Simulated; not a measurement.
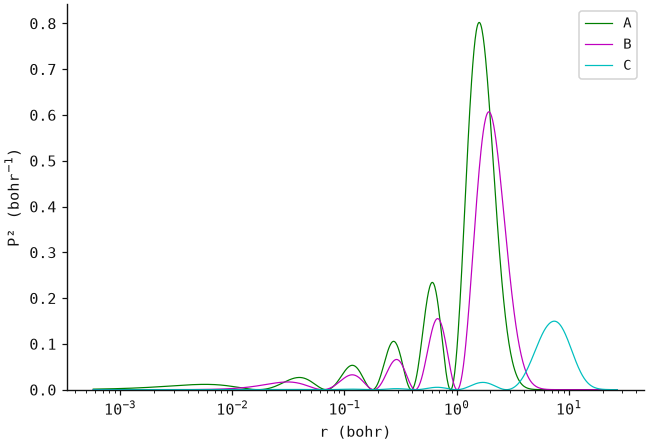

System: atomic francium (Fr), configuration [Rn] 7p1. Computed with the in-house radial solver: scalar-relativistic Kohn-Sham, r2SCAN, spin-unpolarised, spherical densities, finite nucleus.

```
Z 87
configuration [Rn] 7p1
relativity scalar-relativistic
functional r2scan,r2scan
spin unpolarised
nucleus finite rms 5.6951 fm
c 137.035999084
```

Launched within a batch that task.json describes:
```bash
python run_ks.py task.json out
```

The plot shows the radial probability densities P² of 7p, 6s and 6p.

Which curve belongs to which orbital?

A is 6s; B is 6p; C is 7p. 6s: outer maximum at 1.59 bohr, ⟨r⟩ = 1.77 bohr, 5 nodes, eigenvalue −30.9 eV; 6p: outer maximum at 1.93 bohr, ⟨r⟩ = 2.23 bohr, 4 nodes, eigenvalue −14.2 eV; 7p: outer maximum at 7.40 bohr, ⟨r⟩ = 8.42 bohr, 5 nodes, eigenvalue −1.19 eV.

The run behind this took 0.23 s on one thread of Intel Xeon Platinum 8259CL. The host was shared with other jobs, which can slow a run.
